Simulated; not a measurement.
C$_{3}$H$_{9}$B and related structures: several calculations on one system

**1. Relaxation**

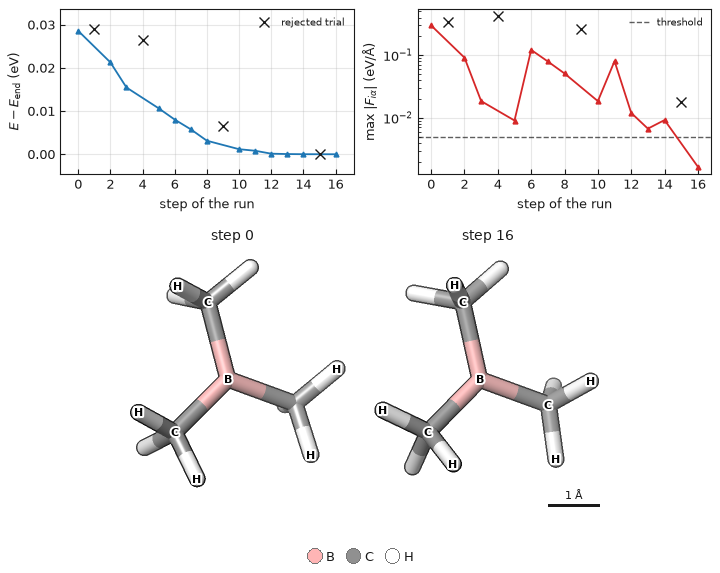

First and last geometry of a relaxation of C3H9B, with the history of the run. Style: stick. Shown at a tilt.



These are results of an electronic-structure code, RKS PBE0-D4/def2-TZVP, not measurements.

Input
```yaml
crystal:
  periodic: [false, false, false]
  atoms:
    - {symbol: B, position_ang: [0.320018, 0.635248, -1.117516]}
    - {symbol: C, position_ang: [1.181619, 1.403952, -0.050370]}
    - {symbol: C, position_ang: [0.966115, -0.537688, -1.941217]}
    - {symbol: C, position_ang: [-1.083130, 1.209566, -1.533385]}
    - {symbol: H, position_ang: [0.587460, 1.810539, 0.772141]}
    - {symbol: H, position_ang: [2.017551, 0.831305, 0.358485]}
    - {symbol: H, position_ang: [1.618458, 2.275842, -0.559492]}
    - {symbol: H, position_ang: [0.251886, -1.164801, -2.479689]}
    - {symbol: H, position_ang: [1.624323, -1.174314, -1.344173]}
    - {symbol: H, position_ang: [1.612950, -0.075272, -2.701768]}
    - {symbol: H, position_ang: [-0.901691, 1.915577, -2.358076]}
    - {symbol: H, position_ang: [-1.587028, 1.778303, -0.748320]}
    - {symbol: H, position_ang: [-1.769497, 0.457361, -1.929477]}
basis:
  gaussian: {orbitals: def2-TZVP}
hamiltonian: {xc: pbe0, dispersion: d4}
relax: {f_tol: 0.005, max_steps: 200}
```

Command:
```bash
dft run in.yaml --threads 4 --pin off --events-out ev --progress --plain --max-ram 66560MiB --backend cuda --devices 0, --max-vram 37GiB
```

Q: Read the history and describe the run.

A: It converged. The largest moves after the best rigid fit, 0.46 Å, are those of H7 and H11. Largest moves by element: H 0.46 Å, B 0.13 Å, C 0.05 Å. Among the contacts that change: C2–H5 1.093 → 1.098 Å. Among the angles between lasting bonds that change: B1–C3–H9 113.3° → 109.3°, B1–C4–H13 113.9° → 110.3°, B1–C3–H10 106.9° → 110.1°. Among other motions, torsion angles change about B1–C3 by about 25°, B1–C2 by about 25°, B1–C4 by about 25°. After 12 accepted moves (16 points after the start) the energy has fallen by 0.029 eV. Largest force component: 0.3 eV/Å at the start, 0.0016 eV/Å at the end. The line search rejected the trial steps at points 1, 4, 9, 15 of the run, counted from 0.

| step | E − E(0), eV | largest force component, eV/Å | note |
| --- | --- | --- | --- |
| 0 | 0.0000 | 0.2989 |  |
| 1 | 0.0005 | 0.3411 | rejected |
| 2 | -0.0073 | 0.0914 |  |
| 3 | -0.0131 | 0.0185 |  |
| 4 | -0.0021 | 0.4189 | rejected |
| 5 | -0.0179 | 0.0091 |  |
| 6 | -0.0206 | 0.1216 |  |
| 7 | -0.0228 | 0.0794 |  |
| 8 | -0.0255 | 0.0511 |  |
| 9 | -0.0220 | 0.2656 | rejected |
| 10 | -0.0274 | 0.0185 |  |
| 11 | -0.0278 | 0.0804 |  |
| 12 | -0.0285 | 0.0120 |  |
| 13 | -0.0285 | 0.0067 |  |
| 14 | -0.0286 | 0.0092 |  |
| 15 | -0.0286 | 0.0177 | rejected |
| 16 | -0.0286 | 0.0016 |  |

**2. Relaxation**

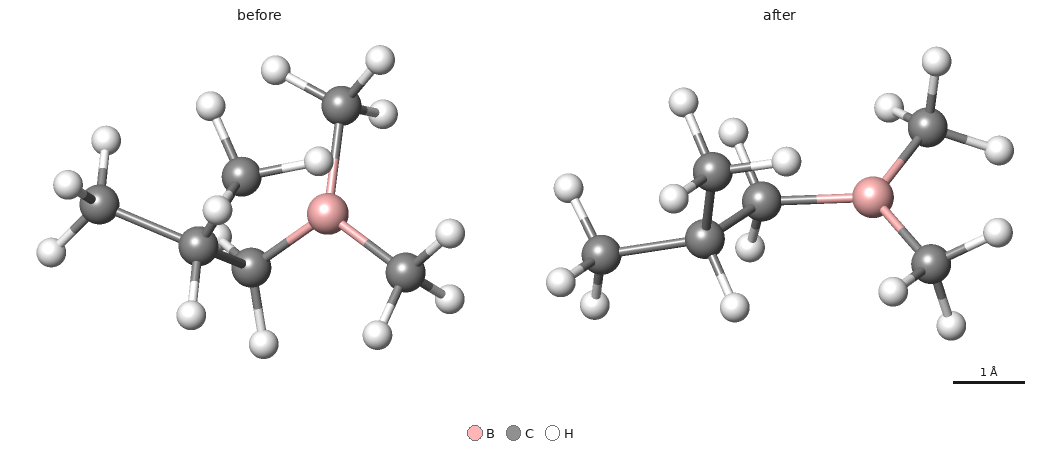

The structure of C₆H₁₅B (started from a transition state, displaced along its imaginary mode) before (left) and after (right) a relaxation, at one scale.

The picture is a ball-and-stick view, seen at a tilt.

Computed with RKS PBE0-D4/def2-TZVP.

Input file:
```yaml
crystal:
  periodic: [false, false, false]
  atoms:
    - {symbol: B, position_ang: [-0.342868, -0.171203, -0.927028]}
    - {symbol: C, position_ang: [1.091903, 0.774719, 0.451820]}
    - {symbol: C, position_ang: [0.738330, -0.648917, -1.989958]}
    - {symbol: C, position_ang: [-1.169601, 1.175556, -1.086290]}
    - {symbol: C, position_ang: [-0.806555, -1.159309, 0.061660]}
    - {symbol: C, position_ang: [0.326451, -0.520654, 0.928678]}
    - {symbol: C, position_ang: [-0.169532, -0.122165, 2.325996]}
    - {symbol: H, position_ang: [0.640951, 1.654774, 0.919986]}
    - {symbol: H, position_ang: [2.091960, 0.578228, 0.846856]}
    - {symbol: H, position_ang: [1.300002, 1.115359, -0.605736]}
    - {symbol: H, position_ang: [0.119548, -1.210309, -2.693815]}
    - {symbol: H, position_ang: [1.472303, -1.362264, -1.589201]}
    - {symbol: H, position_ang: [1.280421, 0.125507, -2.535669]}
    - {symbol: H, position_ang: [-0.677208, 2.031888, -1.545381]}
    - {symbol: H, position_ang: [-1.668956, 1.503231, -0.165521]}
    - {symbol: H, position_ang: [-1.966884, 0.826897, -1.751110]}
    - {symbol: H, position_ang: [-0.659864, -2.237445, -0.174984]}
    - {symbol: H, position_ang: [-1.819743, -1.044928, 0.488927]}
    - {symbol: H, position_ang: [1.116299, -1.299348, 1.031749]}
    - {symbol: H, position_ang: [-1.017072, 0.560866, 2.219867]}
    - {symbol: H, position_ang: [0.628557, 0.398779, 2.858580]}
    - {symbol: H, position_ang: [-0.508442, -0.969464, 2.930474]}
basis:
  gaussian: {orbitals: def2-TZVP}
hamiltonian: {xc: pbe0, dispersion: d4}
relax: {f_tol: 0.005, max_steps: 200}
```

Run as
```bash
dft run in.yaml --threads 4 --pin off --events-out ev --progress --plain --max-ram 66560MiB --backend cuda --devices 0, --max-vram 37GiB
```

### What changed between the two?

The largest move after the best rigid fit is that of H14, 2.52 Å. By element the largest moves are H 2.52 Å, C 1.21 Å, B 0.46 Å. Some distances before and after: B1–C2 2.203 → 3.228 Å, B1–C6 2.003 → 2.676 Å, B1–C5 1.473 → 1.572 Å, C2–C6 1.578 → 1.522 Å. Bond angles that change, for instance: B1–C5–C6 82.5° → 119.5°, C6–C2–H10 128.3° → 111.6°, B1–C5–H17 117.7° → 102.9°. Among other motions, torsion angles change about B1–C4 by about 65°, C5–C6 by about 55°, C2–C6 by about 30°. Over 44 accepted moves (47 points after the start) the energy falls by 132.4 kJ/mol. Largest force component: 2.4 eV/Å at the start, 0.0022 eV/Å at the end. The line search rejected the trial steps at points 15, 16, 25 of the run, counted from 0. The forces were under the threshold at step 44 (counted from 0), but the run went on from there.

**3. Reaction**

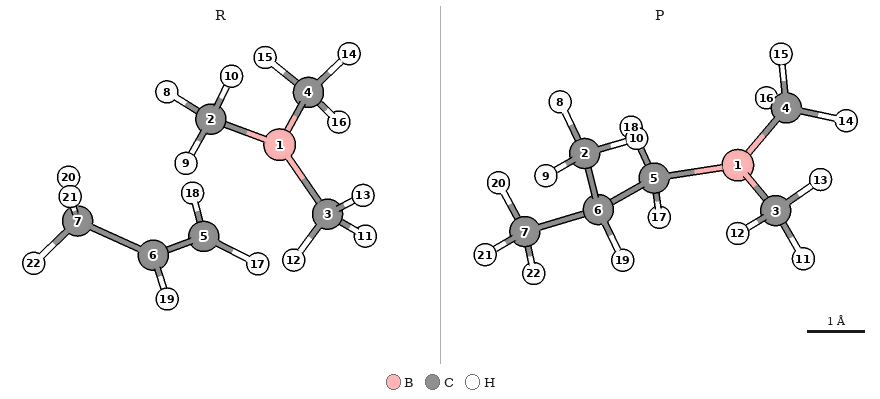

Reactant (R) and product (P) of one elementary step of C$_{6}$H$_{15}$B. A ball-and-stick model, seen at a tilt.

Stationary points at PBE0-D4/def2-TZVP, single-point energies with CCSD(T)/CBS, PBE0-D4, B2PLYP, BLYP-D4, wB97M-V, BHLYP-D4 (def2-TZVPP where no basis is named). The energies are electronic, without zero-point or thermal terms, and both ends are the relaxed geometries reached downhill from the saddle, with any fragments still in contact. CCSD(T)/CBS stands for a frozen-core estimate: MP2 correlation extrapolated from def2-TZVPP and def2-QZVPP, CCSD(T) minus MP2 from the smaller set.

R:
```xyz
22

B     0.3076    0.6383   -1.1192
C     1.1713    1.4123   -0.0575
C     0.9562   -0.5294   -1.9484
C    -1.1024    1.2031   -1.5247
C    -1.2999   -1.3731    0.6442
C    -0.2293   -1.3827    1.4274
C    -0.0951   -0.6292    2.7037
H     0.5801    1.8141    0.7695
H     2.0141    0.8453    0.3450
H     1.5984    2.2876   -0.5690
H     0.2426   -1.1611   -2.4823
H     1.6231   -1.1618   -1.3565
H     1.5944   -0.0618   -2.7131
H    -0.9318    1.9110   -2.3501
H    -1.6048    1.7676   -0.7357
H    -1.7862    0.4463   -1.9166
H    -1.3378   -1.9516   -0.2712
H    -2.1795   -0.7882    0.8951
H     0.6284   -1.9835    1.1308
H    -0.9908   -0.0434    2.9184
H     0.7617    0.0506    2.6680
H     0.0797   -1.3107    3.5424
```

P:
```xyz
22

B    -0.5468    0.0195   -1.2837
C     1.3578    0.9071    1.1661
C     0.6947   -0.5405   -2.0626
C    -1.6946    0.7208   -2.0904
C    -0.7211   -0.1623    0.2676
C     0.5117   -0.3585    1.1447
C     0.1330   -0.7735    2.5591
H     0.7892    1.7388    1.5953
H     2.2603    0.7767    1.7690
H     1.6668    1.2021    0.1597
H     0.3996   -1.5354   -2.4300
H     1.6028   -0.6825   -1.4742
H     0.9326    0.0397   -2.9588
H    -1.7827    0.3918   -3.1292
H    -1.4235    1.7871   -2.1326
H    -2.6751    0.6774   -1.6091
H    -1.3677   -1.0562    0.3394
H    -1.3468    0.6418    0.6807
H     1.1172   -1.1639    0.7100
H    -0.4829   -0.0032    3.0347
H     1.0177   -0.9237    3.1842
H    -0.4420   -1.7034    2.5600
```

> What is the transition state like, and how high is the barrier?

Counted by bonded pieces, R holds C₃H₆ + C₃H₉B and P holds C₆H₁₅B. From R over the saddle to P, bonds form: B1–C5 (3.12 → 1.65 → 1.57 Å), C2–C6 (3.46 → 2.02 → 1.52 Å). A bond breaks: B1–C2 (1.57 → 1.87 → 3.23 Å). The saddle has one imaginary mode, 489i cm⁻¹. With CCSD(T)/CBS the barrier is 26.4 kcal/mol from R and 46.2 kcal/mol from P, and P lies 19.7 kcal/mol below R.

```csv
level,barrier from R (kcal/mol),barrier from P (kcal/mol),P less R (kcal/mol)
CCSD(T)/CBS,26.4,46.2,−19.7
PBE0-D4,21.9,44.3,−22.3
B2PLYP,30.0,47.8,−17.9
BLYP-D4,30.3,44.1,−13.8
wB97M-V,25.8,45.8,−20.0
BHLYP-D4,34.1,53.1,−18.9
```

Against CCSD(T)/CBS, wB97M-V comes closest on the barrier from R (−0.6 kcal/mol) and BHLYP-D4 misses most (+7.7 kcal/mol).

Saddle geometry:

```xyz
22

B    -0.1383   -0.0483   -0.7453
C     1.1121    0.8940    0.2712
C     0.7396   -0.6611   -1.9365
C    -1.1682    1.1397   -1.0476
C    -0.8411   -1.2428    0.1434
C     0.1853   -0.7406    1.0086
C    -0.1895   -0.1345    2.3247
H     0.6475    1.6730    0.8705
H     2.0191    0.5400    0.7601
H     1.4348    1.3362   -0.6729
H     0.0972   -1.1998   -2.6412
H     1.4971   -1.3752   -1.5918
H     1.2674    0.1132   -2.5063
H    -0.6797    1.9983   -1.5234
H    -1.6814    1.5140   -0.1547
H    -1.9456    0.7837   -1.7321
H    -0.6846   -2.2267   -0.2837
H    -1.8645   -1.0361    0.4406
H     1.1013   -1.3208    1.0164
H    -1.0273    0.5564    2.2114
H     0.6377    0.3854    2.8100
H    -0.5190   -0.9481    2.9786
```

The saddle point in the same view, with dashed sticks for the bonds that form or break:

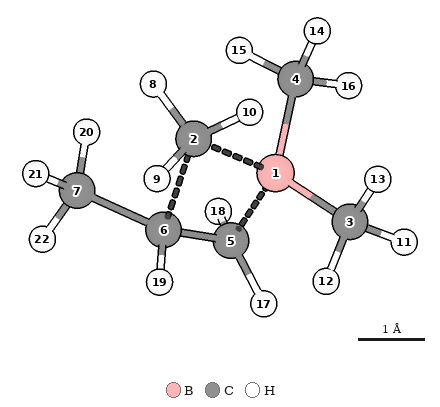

Limits of the set-up: the start holds two separate molecules, 2.6 Å apart at their closest, whose relative position is a soft coordinate.

Timing: 19 of the runs behind this (inputs of 13 to 22 atoms) needed 2.3 s to 4.8 min of wall time each (median 7 s), on one NVIDIA H100 GPU, with 4 threads of AMD EPYC 7R13. For example: BHLYP-D4/def2-TZVPP (3 runs, 22 atoms), 4.5 to 6 s each; BLYP-D4/def2-TZVPP (3 runs, 22 atoms), 2.3 to 6 s each; PBE0-D4/def2-TZVPP (3 runs, 22 atoms), 2.9 to 7 s each; PBE0-D4/def2-TZVP relaxation (13 atoms), 25 s; PBE0-D4/def2-TZVP (22 atoms), 2.7 min; PBE0-D4/def2-TZVP vibrational analysis (2 runs, 22 atoms), 4.4 to 4.8 min each. The times give a sense of scale, and aren't a controlled comparison. The hosts and some GPUs were shared, and the program was a development build.
